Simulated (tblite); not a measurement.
**Run report: Sn₂Cl₄ (charge −1), geometry relaxation (part 1 of 2)**

Sn₂Cl₄, charge −1, multiplicity 2, computed with GFN2-xTB geometry optimisation, gas phase (tblite 0.8.0).

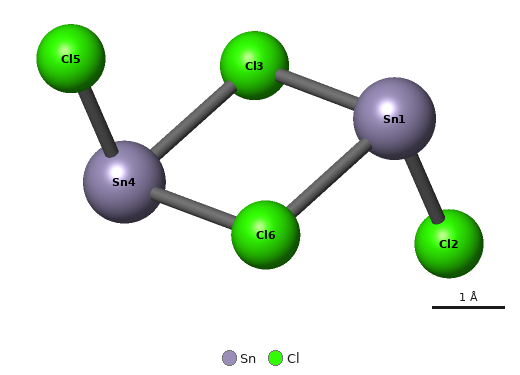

The input geometry (ball-and-stick view, seen at a tilt; atoms are numbered from 1 in the order of the input). Sticks mark near contacts. Bond lengths as drawn: Cl–Sn 2.42 to 2.70 Å.

**Key numbers**

- outcome: converged
- total energy: −624.5643 eV
- hardware: 1 CPU thread, shared host
- wall time: 1.4 s
- peak memory: 0.29 GiB

**Notes**

The bonding changed during the run.

**The input**
```
{"job": {"kind": "relax", "xc": "GFN2-xTB", "basis": "xTB"}, "charge": -1, "multiplicity": 2}
Sn     0.451200     0.314000     1.869400
Cl    -1.762000    -0.375600     2.650400
Cl     0.619900    -1.704200     0.141300
Sn    -0.435200    -0.304500    -1.909400
Cl     1.749900     0.381800    -2.676800
Cl    -0.610600     1.696000    -0.161100
```

The first line tells a small driver script what to run in tblite; the rest is the geometry in Å.

Command:
```bash
OMP_NUM_THREADS=1 python <driver script> task.json out
```

**Log**
```
step      E/eV     max force
  0    -623.87443    0.633
  1    -623.88694    0.562
  2    -623.96113    0.468
  3    -623.97064    0.450
  4    -624.02614    0.470
  5    -624.03643    0.443
  6    -624.05257    0.383
  7    -624.05937    0.302
  8    -624.07038    0.311
  9    -624.07526    0.317
 10    -624.08719    0.413
 11    -624.10820    0.556
 12    -624.14026    0.600
 13    -624.16795    0.446
 14    -624.18170    0.382
 15    -624.19431    0.445
 16    -624.21990    0.569
 17    -624.24855    0.763
 18    -624.27680    0.620
 19    -624.32423    0.221
 20    -624.32953    0.169
 21    -624.33300    0.164
 22    -624.33512    0.167
 23    -624.34034    0.159
 24    -624.34553    0.186
 25    -624.34936    0.185
 26    -624.35272    0.172
 27    -624.35604    0.170
 28    -624.35936    0.144
 29    -624.36169    0.154
 30    -624.36353    0.138
 31    -624.36574    0.114
 32    -624.36889    0.102
 33    -624.37238    0.092
 34    -624.37482    0.088
 35    -624.37599    0.075
 36    -624.37661    0.067
 37    -624.37745    0.060
 38    -624.37943    0.069
 39    -624.38299    0.091
 40    -624.38675    0.087
 41    -624.38868    0.064
 42    -624.38993    0.051
 43    -624.39082    0.048
 44    -624.39182    0.058
 45    -624.39293    0.105
 46    -624.39465    0.097
 47    -624.39753    0.100
 48    -624.40180    0.120
 49    -624.40360    0.213
 50    -624.40869    0.081
 51    -624.41134    0.069
 52    -624.41418    0.113
 53    -624.41262    0.156
 54    -624.41661    0.046
 55    -624.41700    0.059
 56    -624.41737    0.055
 57    -624.41790    0.056
 58    -624.41867    0.070
 59    -624.42013    0.067
 60    -624.42204    0.112
 61    -624.42008    0.138
 62    -624.42402    0.130
 63    -624.42508    0.125
 64    -624.42781    0.080
 65    -624.42973    0.065
 66    -624.43157    0.041
 67    -624.43194    0.024
 68    -624.43209    0.025
 69    -624.43215    0.028
 70    -624.43225    0.028
 71    -624.43265    0.039
 72    -624.43344    0.064
 73    -624.43568    0.106
 74    -624.43979    0.161
 75    -624.44540    0.267
 76    -624.45567    0.371
 77    -624.46330    0.460
 78    -624.48774    0.337
 79    -624.49536    0.169
 80    -624.49739    0.188
 81    -624.49954    0.122
 82    -624.50126    0.097
 83    -624.50269    0.084
 84    -624.50414    0.069
 85    -624.50847    0.280
 86    -624.51568    0.266
 87    -624.48991    0.617
 88    -624.53141    0.214
 89    -624.53748    0.234
 90    -624.54101    0.102
 91    -624.51420    0.363
 92    -624.54420    0.070
 93    -624.54525    0.056
 94    -624.54595    0.063
 95    -624.54653    0.066
 96    -624.54712    0.070
 97    -624.54826    0.079
 98    -624.54959    0.086
 99    -624.55159    0.084
100    -624.55405    0.079
101    -624.55700    0.091
102    -624.55966    0.083
103    -624.56118    0.063
104    -624.56242    0.056
105    -624.56331    0.057
106    -624.56400    0.038
107    -624.56416    0.040
108    -624.56435    0.004
```

**Trajectory as extended XYZ (Å, eV, eV/Å), 34 of the 109 frames kept, from step=0 to step=108**
```
6
Properties=species:S:1:pos:R:3:forces:R:3 step=0 energy=-623.87443
Sn    0.4512    0.3140    1.8694   -0.1310  -0.0460   0.6180
Cl   -1.7620   -0.3756    2.6504    0.1850   0.0620   0.0350
Cl    0.6199   -1.7042    0.1413   -0.0660   0.2450   0.0380
Sn   -0.4352   -0.3045   -1.9094   -0.0960  -0.0450  -0.5750
Cl    1.7499    0.3818   -2.6768    0.0260   0.0050  -0.0950
Cl   -0.6106    1.6960   -0.1611    0.0840  -0.2210  -0.0190
6
Properties=species:S:1:pos:R:3:forces:R:3 step=3 energy=-623.97064
Sn    0.4328    0.3047    1.9886    0.2600  -0.0060  -0.1950
Cl   -1.7357   -0.3663    2.6648   -0.3620  -0.1050   0.2460
Cl    0.6029   -1.6437    0.1514   -0.1060   0.3450   0.0950
Sn   -0.4523   -0.3106   -2.0253    0.0750   0.1130   0.0300
Cl    1.7560    0.3827   -2.7005    0.0350  -0.0010  -0.1540
Cl   -0.5904    1.6406   -0.1653    0.0990  -0.3440  -0.0210
6
Properties=species:S:1:pos:R:3:forces:R:3 step=7 energy=-624.05937
Sn    0.4534    0.2775    2.0147   -0.2590  -0.1310   0.0850
Cl   -1.7911   -0.3799    2.7477    0.1650   0.0560   0.0820
Cl    0.5666   -1.5050    0.1968    0.0920  -0.1190   0.1550
Sn   -0.4438   -0.2731   -2.0906   -0.0400   0.1110  -0.0850
Cl    1.7773    0.3840   -2.7729    0.0830   0.0130  -0.1450
Cl   -0.5492    1.5040   -0.1818   -0.0420   0.0710  -0.0920
6
Properties=species:S:1:pos:R:3:forces:R:3 step=10 energy=-624.08719
Sn    0.4029    0.2416    2.0339    0.3070   0.1120  -0.0590
Cl   -1.7731   -0.3720    2.7917   -0.3470  -0.1070   0.1960
Cl    0.5784   -1.4975    0.2456    0.0920  -0.2540   0.1600
Sn   -0.4468   -0.2350   -2.1233    0.0440   0.1310  -0.1540
Cl    1.8001    0.3866   -2.8262   -0.0230  -0.0110  -0.0870
Cl   -0.5482    1.4838   -0.2079   -0.0730   0.1300  -0.0550
6
Properties=species:S:1:pos:R:3:forces:R:3 step=13 energy=-624.16795
Sn    0.3426    0.1844    2.0496    0.1340   0.2290  -0.3590
Cl   -1.8145   -0.3800    2.9573   -0.1840  -0.1010   0.0680
Cl    0.6598   -1.6206    0.4265   -0.0400  -0.0990   0.1730
Sn   -0.4449   -0.0924   -2.2371    0.1610   0.0270  -0.1800
Cl    1.8561    0.3917   -2.9885   -0.1770   0.0090   0.0320
Cl   -0.5858    1.5243   -0.2940    0.1070  -0.0650   0.2660
6
Properties=species:S:1:pos:R:3:forces:R:3 step=16 energy=-624.21990
Sn    0.3210    0.1950    1.9547   -0.5400   0.0810  -0.1600
Cl   -1.8668   -0.4027    3.0550    0.4560   0.0910  -0.2410
Cl    0.7153   -1.7547    0.5657   -0.0350  -0.0210   0.2120
Sn   -0.4177   -0.0025   -2.2997   -0.1790  -0.1130  -0.2870
Cl    1.8615    0.3982   -3.0706    0.0910   0.0910   0.0020
Cl   -0.6001    1.5741   -0.2914    0.2070  -0.1290   0.4730
6
Properties=species:S:1:pos:R:3:forces:R:3 step=20 energy=-624.32953
Sn    0.2478    0.2325    1.9000    0.1030   0.1340   0.0120
Cl   -1.8287   -0.4032    3.0583   -0.0180   0.0040  -0.0780
Cl    0.7178   -1.8010    0.6657   -0.0310  -0.1300   0.0750
Sn   -0.4274    0.0145   -2.4082   -0.1220   0.0620   0.0320
Cl    1.8639    0.4174   -3.1020    0.0840   0.0630  -0.0210
Cl   -0.5601    1.5472   -0.2000   -0.0150  -0.1320  -0.0190
6
Properties=species:S:1:pos:R:3:forces:R:3 step=23 energy=-624.34034
Sn    0.2427    0.2430    1.9217    0.0840   0.0000  -0.0580
Cl   -1.8326   -0.4032    3.0821    0.0020   0.0290  -0.0820
Cl    0.7214   -1.8296    0.7331   -0.0440  -0.0230   0.0980
Sn   -0.4452    0.0550   -2.4689    0.1070   0.0970   0.0670
Cl    1.8842    0.4313   -3.1470   -0.1250   0.0280   0.0320
Cl   -0.5572    1.5109   -0.2073   -0.0250  -0.1300  -0.0570
6
Properties=species:S:1:pos:R:3:forces:R:3 step=26 energy=-624.35272
Sn    0.2655    0.2665    1.9268    0.0250  -0.1690   0.0230
Cl   -1.8274   -0.3942    3.0554    0.0440   0.0820  -0.0700
Cl    0.7001   -1.8480    0.7939    0.0000   0.0170   0.0930
Sn   -0.4546    0.0948   -2.4834    0.1090  -0.0190  -0.0750
Cl    1.8838    0.4561   -3.1631   -0.1300   0.0390   0.0470
Cl   -0.5542    1.4323   -0.2156   -0.0480   0.0500  -0.0170
6
Properties=species:S:1:pos:R:3:forces:R:3 step=29 energy=-624.36169
Sn    0.2663    0.2530    1.9310    0.0750  -0.0920  -0.0210
Cl   -1.8198   -0.3752    3.0577   -0.0430   0.0630  -0.0160
Cl    0.7073   -1.9104    0.9082    0.0090   0.0020   0.0330
Sn   -0.4470    0.1561   -2.5446   -0.1210  -0.0890  -0.0330
Cl    1.8745    0.4855   -3.2047    0.0890   0.0790   0.0020
Cl   -0.5681    1.3985   -0.2338   -0.0090   0.0370   0.0350
6
Properties=species:S:1:pos:R:3:forces:R:3 step=33 energy=-624.37238
Sn    0.3190    0.2227    1.9192   -0.0250  -0.0050  -0.0680
Cl   -1.8096   -0.3176    2.9902   -0.0470   0.0640   0.0430
Cl    0.7070   -2.0012    1.0281    0.0350  -0.0310  -0.0340
Sn   -0.4753    0.1745   -2.5885    0.0180  -0.0060   0.0630
Cl    1.8657    0.5569   -3.2023   -0.0350   0.0480   0.0220
Cl   -0.5935    1.3723   -0.2330    0.0530  -0.0700  -0.0260
6
Properties=species:S:1:pos:R:3:forces:R:3 step=36 energy=-624.37661
Sn    0.3417    0.2124    1.8780   -0.0340   0.0060   0.0270
Cl   -1.8049   -0.2967    2.9339   -0.0150   0.0510   0.0410
Cl    0.7053   -2.0021    0.9555    0.0210  -0.0440  -0.0410
Sn   -0.4761    0.1145   -2.5014    0.0160  -0.0280  -0.0200
Cl    1.8468    0.5656   -3.1329   -0.0310   0.0470   0.0180
Cl   -0.5995    1.4138   -0.2192    0.0430  -0.0320  -0.0250
6
Properties=species:S:1:pos:R:3:forces:R:3 step=39 energy=-624.38299
Sn    0.3356    0.1956    1.8780    0.0250  -0.0020  -0.0100
Cl   -1.8201   -0.2519    2.9460   -0.0160   0.0070   0.0210
Cl    0.7170   -2.0125    0.9198   -0.0280   0.0010   0.0150
Sn   -0.4717    0.0790   -2.4920   -0.0650  -0.0540  -0.0220
Cl    1.8259    0.6027   -3.1068    0.0660   0.0580  -0.0240
Cl   -0.5735    1.3945   -0.2312    0.0180  -0.0110   0.0200
6
Properties=species:S:1:pos:R:3:forces:R:3 step=43 energy=-624.39082
Sn    0.3470    0.1579    1.9087   -0.0070  -0.0020  -0.0110
Cl   -1.8411   -0.1372    2.9817    0.0230  -0.0070   0.0130
Cl    0.7225   -2.1320    1.1515   -0.0410   0.0030   0.0110
Sn   -0.4957    0.1587   -2.6609    0.0380  -0.0180   0.0240
Cl    1.8166    0.7548   -3.1923   -0.0040   0.0260  -0.0280
Cl   -0.5362    1.2052   -0.2748   -0.0100  -0.0030  -0.0090
6
Properties=species:S:1:pos:R:3:forces:R:3 step=46 energy=-624.39465
Sn    0.3433    0.1142    1.9484   -0.0310   0.0080  -0.0390
Cl   -1.8476   -0.0300    3.0486    0.0290   0.0030   0.0100
Cl    0.7080   -2.2653    1.5207   -0.0260   0.0030   0.0020
Sn   -0.5084    0.3295   -2.8896    0.0730   0.0080   0.0630
Cl    1.8250    0.9264   -3.3680   -0.0440   0.0120  -0.0120
Cl   -0.5070    0.9327   -0.3462   -0.0020  -0.0340  -0.0250
6
Properties=species:S:1:pos:R:3:forces:R:3 step=49 energy=-624.40360
Sn    0.3647    0.0091    1.9343   -0.0880  -0.1620   0.0350
Cl   -1.8238    0.2359    3.0492    0.1150  -0.0100  -0.0380
Cl    0.6278   -2.4563    2.0639   -0.0410   0.2070  -0.0280
Sn   -0.5026    0.5330   -3.0936    0.0000  -0.0110   0.0220
Cl    1.7827    1.2983   -3.5642    0.0010   0.0130   0.0150
Cl   -0.4356    0.3874   -0.4757    0.0140  -0.0370  -0.0060
6
Properties=species:S:1:pos:R:3:forces:R:3 step=52 energy=-624.41418
Sn    0.4010   -0.0220    1.9228   -0.0810  -0.0740  -0.0140
Cl   -1.7902    0.3904    2.9708    0.0820  -0.0190  -0.0110
Cl    0.5365   -2.4672    2.2066   -0.0140   0.0990   0.0060
Sn   -0.4979    0.5408   -3.1018    0.0880   0.0300   0.0220
Cl    1.7318    1.4991   -3.5691   -0.0950  -0.0380   0.0490
Cl   -0.3680    0.0665   -0.5154    0.0190   0.0020  -0.0520
6
Properties=species:S:1:pos:R:3:forces:R:3 step=56 energy=-624.41737
Sn    0.4068   -0.0360    1.9030   -0.0180  -0.0200  -0.0010
Cl   -1.7694    0.4496    2.9405    0.0340  -0.0140  -0.0020
Cl    0.4943   -2.4644    2.2620   -0.0070   0.0320   0.0210
Sn   -0.4816    0.5461   -3.0884   -0.0170   0.0020  -0.0200
Cl    1.7024    1.5771   -3.5671   -0.0100  -0.0120   0.0530
Cl   -0.3393   -0.0650   -0.5362    0.0180   0.0110  -0.0500
6
Properties=species:S:1:pos:R:3:forces:R:3 step=59 energy=-624.42013
Sn    0.4383   -0.0850    1.8599    0.0190   0.0240  -0.0150
Cl   -1.7142    0.5706    2.8409    0.0040  -0.0200   0.0170
Cl    0.4276   -2.4841    2.3775   -0.0140   0.0040   0.0220
Sn   -0.4752    0.5353   -3.0758   -0.0430   0.0050  -0.0510
Cl    1.6384    1.7216   -3.5115    0.0040  -0.0190   0.0630
Cl   -0.3017   -0.2509   -0.5772    0.0300   0.0060  -0.0360
```

Hardware: one thread of Intel Xeon Platinum 8375C. The machine was shared with other jobs.
